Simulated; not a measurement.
# Wannier-function calculation, with input and output: CsCl

- system: CsCl (2 atoms in the cell)
- method: DFT, PBE, plane waves, PAW, no spin polarisation

The structure was built on a prototype by a generator. The geometry comes from this level: r2SCAN.

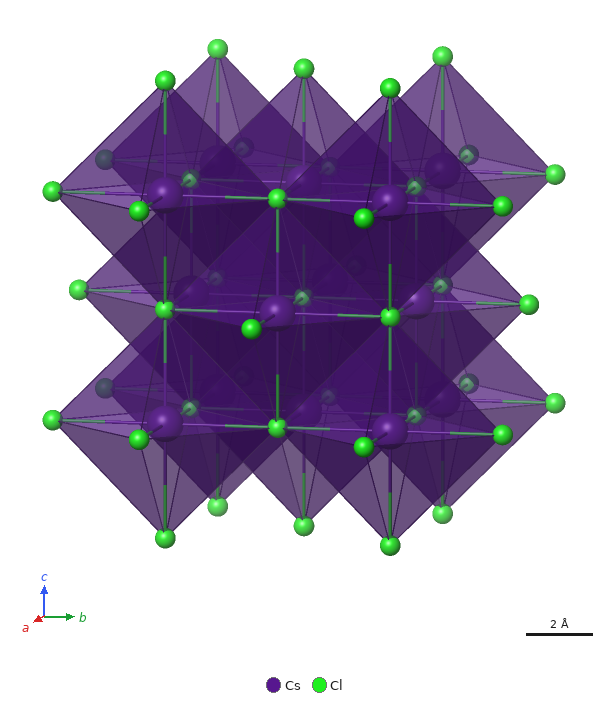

Figure 1. The structure (polyhedral view of the cell 4 times as large as that of the calculation, set on its symmetry axes, seen slightly off an axis; polyhedra are completed across the faces of the cell). An atom can appear more than once, as a periodic image.

## Key numbers

```csv
quantity,value
outcome,converged
space group (tolerance 0.01 Å),Fm-3m (225)
electrons treated,16
free energy,−6754.2259 eV
total spread of the Wannier functions,9.469 Å²
Fermi energy,1.153 eV
gap on the k-point mesh,4.92 eV
hardware,"4 threads of Arm Neoverse V2, 24 GiB of memory available, shared host"
wall time,2.7 s (CPU time 9.5 s)
peak memory,0.33 GiB
```

## Remarks

Settings chosen away from the usual ones: mesh.

## Input
```yaml
crystal:
  lattice:
    - [0.0, 3.5022897168, 3.5022897168]
    - [3.5022897168, 0.0, 3.5022897168]
    - [3.5022897168, 3.5022897168, 0.0]
  atoms:
    - { symbol: Cs, position: [0.0, 0.0, 0.0] }
    - { symbol: Cl, position: [0.5, 0.5, 0.5] }
kpoints:
  mp_grid: { grid: [6, 6, 6] }
  band_path:
    path:
      - [[0.0, 0.0, 0.0], [0.5, 1.82767892835e-34, 0.5], [0.625, 0.25, 0.625]]
      - [[0.375, 0.375, 0.75], [0.0, 0.0, 0.0], [0.5, 0.5, 0.5], [0.5, 0.25, 0.75], [0.5, 1.82767892835e-34, 0.5]]
    npoints: 10
hamiltonian:
  xc: pbe
scf:
  occupations: { method: fixed }
  n_extra_bands: 6
output:
  forces: false
  stress: false
  eigenvalues: true
  wannier:
    kmesh: [4, 4, 4]
    projections: [{ species: Cs, l: s, shell: 6 }, { species: Cl, l: p, shell: 3 }]
    minimise: true
    write_hr: true
    conv_tol: 1.0e-08
    max_iter: 1000
    disentanglement: { window: [-8.85, 18.08], frozen_window: [-3.85, 6.88] }
```

## File wannier.win
```
! dft wannier90 interface
! projections by site (counted from 0) and shell: 0 6S, 1 3P
! states of the run's bands (counted from 1): 1-2, 6-27
num_bands = 24
num_wann  = 4
num_iter  = 2000
conv_tol = 1e-8
conv_window = 5
dis_win_min = -8.85
dis_win_max = 18.08
dis_froz_min = -3.85
dis_froz_max = 6.88
dis_num_iter = 10000
guiding_centres = true
write_hr = true

begin unit_cell_cart
Ang
                      0.0             3.5022897168             3.5022897168
             3.5022897168                      0.0             3.5022897168
             3.5022897168             3.5022897168                      0.0
end unit_cell_cart

begin atoms_frac
Cs                       0.0                      0.0                      0.0
Cl                       0.5                      0.5                      0.5
end atoms_frac

mp_grid = 4 4 4
```

Launch command:
```bash
dft run input.yaml --threads 4 --pin off --max-ram 3686MiB --backend cpu --events-out ev --progress --plain --runs-dir out
```

## Output
```
scf.n_extra_bands = 6 over 8 filled bands (N_el = 16.0): the run solves 14 bands
Engine: dft, aarch64-unknown-linux-gnu
Pseudopotentials: kind: paw
Pseudopotential: Cs, paw, valence charge 9, recommended cutoff 420 eV (normal), Cs.paw
Pseudopotential: Cl, paw, valence charge 7, recommended cutoff 420 eV (normal), Cl.paw
Functional definition: PBE
  parameter kappa = 0.804
  parameter beta = 0.06672455060314922
  exchange = pbe_x(kappa = kappa, mu = beta*pi^2/3)
  correlation = pbe_c(beta = beta)
Crystal: 2 atoms, lattice volume = 85.918 Å³
Basis set: ecut = 420 eV, 1687 PW (Γ)
Bands: 14, of which v1, the nominal top of the filled ones, is band 8 counted from 1 (7 counted from 0)
Symmetry: 48 space group operations
Space group: Fm-3m (ITA 225), of the structure as read, at distance tolerance 4.4e-5 Å
k-points: 16 of 216
Non-local potential: Cs, projectors of the file, l = 0: 3, l = 1: 2, l = 2: 2, l = 3: 2
Non-local potential: Cl, projectors of the file, l = 0: 2, l = 1: 2, l = 2: 2
PAW form: soft (Blöchl's): semilocal exchange-correlation on the pseudo side does not see the compensation charge
PAW one-centre angular grid: Cs, 194 points (default); XC on 64 Gauss nodes
PAW one-centre angular grid: Cl, 110 points (default); XC on 64 Gauss nodes
Initial density: superposition of atomic densities (neutral atoms: chi_scale 0, normalization atom), corrected by the library's trained network
Initial wavefunctions: pseudopotential atomic-orbital guess
Functional: x = pbe(κ = 0.804, μ = 0.2195149727645171), c = pbe(β = 0.06672455060314922)
SCF iter   1: F=—  HF=-6754.225642 eV  |F-HF|=—  |Δ(HF+E_count)|=         —  Δρ=1.83e-4  dr2=4.29e-5  ethr=1.77e-3  ⟨swp⟩=5.8  Hψ=1160  notcnv=0  defer=60
preconditioner: auto → none  [insulator: Δε(μ)=4.922 eV  Ē_g=12.566 eV  n_scr=14 (ndim 8)  ℏωp=15.0 eV  f_vac=0.103  ε∞_Penn≈2.4]
SCF iter   2: F=—  HF=-6754.225910 eV  |F-HF|=—  |Δ(HF+E_count)|=   2.68e-4  Δρ=1.01e-4  dr2=7.36e-6  ethr=2.68e-7  ⟨swp⟩=3.3  Hψ=616  notcnv=0  defer=62
SCF iter   3: F=—  HF=-6754.225941 eV  |F-HF|=—  |Δ(HF+E_count)|=   3.10e-5  Δρ=2.59e-5  dr2=3.65e-7  ethr=4.60e-8  ⟨swp⟩=2.1  Hψ=331  notcnv=0  defer=62
iter 4 did not close the SCF: its close was put off for the readings that it lacked (scf_convergence_deferred on its scf_iter line)
SCF iter   4: F=-6754.225944 eV  HF=-6754.225943 eV  |F-HF|=6.94e-8  |Δ(HF+E_count)|=   2.89e-6  Δρ=4.49e-6  dr2=1.35e-8  ethr=2.28e-9  ⟨swp⟩=2.0  Hψ=326  notcnv=0  defer=62
iter 5 did not close the SCF: its close was put off for the readings that it lacked (scf_convergence_deferred on its scf_iter line)
SCF iter   5: F=-6754.225944 eV  HF=-6754.225944 eV  |F-HF|=6.33e-10  |Δ(HF+E_count)|=   8.10e-8  Δρ=1.15e-6  dr2=1.66e-9  ethr=8.46e-11  ⟨swp⟩=2.0  Hψ=310  notcnv=0  defer=62
SCF iter   6: F=-6754.225944 eV  HF=-6754.225944 eV  |F-HF|=1.55e-11  |Δ(HF+E_count)|=   1.48e-9  Δρ=2.31e-7  dr2=9.27e-11  ethr=1.04e-11  ⟨swp⟩=6.7  Hψ=1299  notcnv=0
SCF 1 converged in 6 iterations: F = -6754.225944 eV  dr2 = 9.27e-11
  greatest PAW one-centre occupation: 0.925 electrons in one spin orbital (limit 2), on the Cs atom at site 0 (counted from 0), in its partial waves of l = 0
```

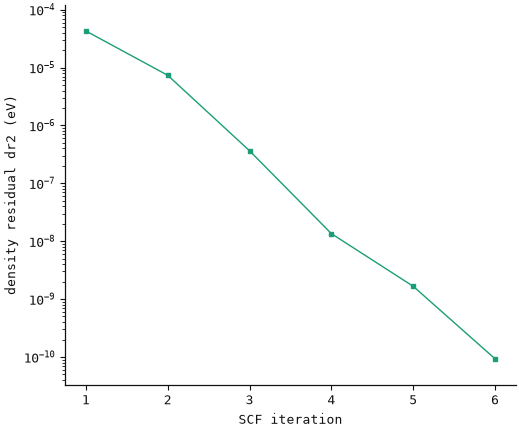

Figure 2. Convergence of the self-consistent field: density residual dr2 against the SCF iteration. The residual falls at every step.

```
NSCF: frozen V_eff on 62 k-points
NSCF: frozen V_eff on 11 k-points
the Wannier pass solved 11 of the 64 points of its mesh, and has the states at the others by symmetry: states obtained by the crystal's operations at points that were solved too leave a residual of 2.32e-13 eV (read by the count's bands and the next), within 6.67e-6 eV
NSCF: frozen V_eff on 11 k-points
the Wannier pass solved 11 of the 64 points of its mesh, and has the states at the others by symmetry: states obtained by the crystal's operations at points that were solved too leave a residual of 1.06e-13 eV (read by the count's bands and the next), within 6.67e-6 eV
NSCF: frozen V_eff on 11 k-points
the Wannier pass solved 11 of the 64 points of its mesh, and has the states at the others by symmetry: states obtained by the crystal's operations at points that were solved too leave a residual of 3.04e-13 eV (read by the count's bands and the next), within 6.67e-6 eV
NSCF: frozen V_eff on 11 k-points
the Wannier pass solved 11 of the 64 points of its mesh, and has the states at the others by symmetry: states obtained by the crystal's operations at points that were solved too leave a residual of 3.04e-13 eV (read by the count's bands and the next), within 6.67e-6 eV
SCF converged after 6 iterations
Free energy (F): -6754.225944 eV
Harris-Foulkes:  -6754.225944 eV  (|F-HF|=1.55e-11)
Internal energy: -6754.225944 eV  (E = F + TS)
E sigma→0 (E₀):  -6754.225944 eV
Fermi energy:    1.152748 eV
--- Per-component energies (eV) ---
  E_band       = -79.188023
  E_kinetic    = 304.345319
  E_local      = -534.959581  (includes V_loc(G=0)·N_el)
  E_nonlocal   = 58.541863
  E_hartree    = 180.154056
  E_xc         = -282.519579
  E_vxc        = -249.828755  (∫ρ·V_xc dr)
  E_paw        = -5726.008866  (= ΣΔE_a)
  E_vpaw       = -17.595239  (= ΣTr[D̂ρ^β])
  E_aug_tail   = 0.000089  (compensation charges beyond the density's cutoff)
  E_ewald      = -753.779243
  E_smearing   = -0.000000  (= −TS)
  E_closure    = 0.000000  (closes the sum)
  Σ components = -6754.225944   (vs F -6754.225944, Δ=0.00e0)
--- Band table (eV; the first three rows and the last of 16) ---
  k-point 0: bands = ["-17.7778", "-10.7312", "-4.4988", "-4.4988", "-4.4988", "1.1314", "1.1314", "1.1314", "6.0777", "8.1828", "8.1828", "8.1828", "9.0884", "9.0884"]
  k-point 1: bands = ["-17.7694", "-10.7460", "-4.5271", "-4.5019", "-4.5019", "0.9499", "1.0415", "1.0415", "6.6457", "8.0674", "8.4792", "8.4792", "9.4722", "9.4722"]
  k-point 2: bands = ["-17.7525", "-10.7757", "-4.5835", "-4.5078", "-4.5078", "0.6456", "0.8722", "0.8722", "7.7925", "8.2632", "9.2638", "9.2638", "10.4614", "10.4614"]
  k-point 15: bands = ["-17.7352", "-10.7498", "-4.8512", "-4.7270", "-4.5611", "0.8522", "1.1311", "1.1340", "7.3063", "8.8985", "9.0367", "10.4950", "10.7682", "11.4033"]
Wannier search: line search 1 of at most 1000: gauge-dependent spread (as the search counts it) 0.1264843 Å², largest recent change 3.5e-2 Å² and fall left 3.2e-5 Å² against conv_tol 1.0e-8 Å², 0 stops escaped
WARN: [file] by an estimate from the overlaps, the levels of the selected subspace lie 0.023 eV from the frozen bands on average, midway between mesh points. Up to 0.02 eV counts as a good interpolation. More projections, another frozen window or a finer output.wannier.kmesh can bring them closer
```

## File wannier.spreads.toml
```
omega_i_ang2 = 9.35476247941537
omega_d_ang2 = 0.004225776855117433
omega_od_ang2 = 0.11002066852621242
omega_total_ang2 = 9.4690089247967
least_projectability = -1.2686012451027656e-17
b_vectors_match_mmn = true
n_iter = 19
converged = true
rejected_fitted_steps = 0
dis_converged = true
dis_n_iter = 39
dis_n_moved = 1
dis_level_miss = 0.023437820783144877

[[wannier]]
r = [3.4921527908491825, 3.5124265657231466, 3.5221449340290505]
spread = 1.675625813586926

[[wannier]]
r = [3.5221452141744276, 3.51242595522817, 3.4921532373277686]
spread = 1.6756258679735865

[[wannier]]
r = [3.492153746860133, 3.4824340499642914, 3.4921536133232753]
spread = 1.6756259075513

[[wannier]]
r = [-1.7511412543016776, -1.7511484643013584, -1.7511412542279832]
spread = 4.442131335684817

[[curvature_check]]
after_line_search = 8
omega_tilde_before_ang2 = 0.12644307617318054
krylov_steps = 32
lowest_ritz_value_ang2 = -0.02742313255167542
residual_ang2 = 1.7039368499670452e-19
settled = true
first_negative_step = 2
curvature_along_ang2 = -0.027366974451174458
angle_rad = 1.0733452690477994
omega_tilde_after_ang2 = 0.11431553003845409
outcome = "escaped"

[[curvature_check]]
after_line_search = 19
omega_tilde_before_ang2 = 0.11424644538132986
krylov_steps = 19
lowest_ritz_value_ang2 = 0.006107232424371988
residual_ang2 = 1.17232159506639e-11
settled = true
outcome = "no-negative-curvature"
```

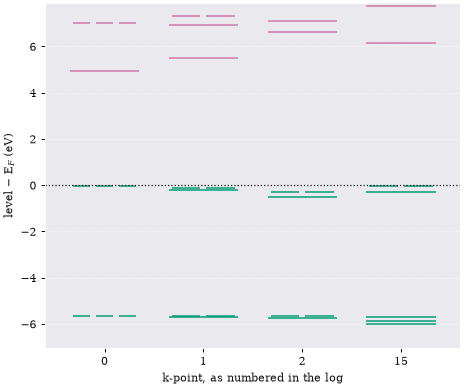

Figure 3. Kohn–Sham levels near the Fermi level (dotted) at the few k-points that the log prints; levels within 0.02 eV of each other stand side by side. Among these points the highest filled and lowest empty levels are 4.94 eV apart; the gap on the full mesh, 4.92 eV, has an edge at a point that isn't printed.
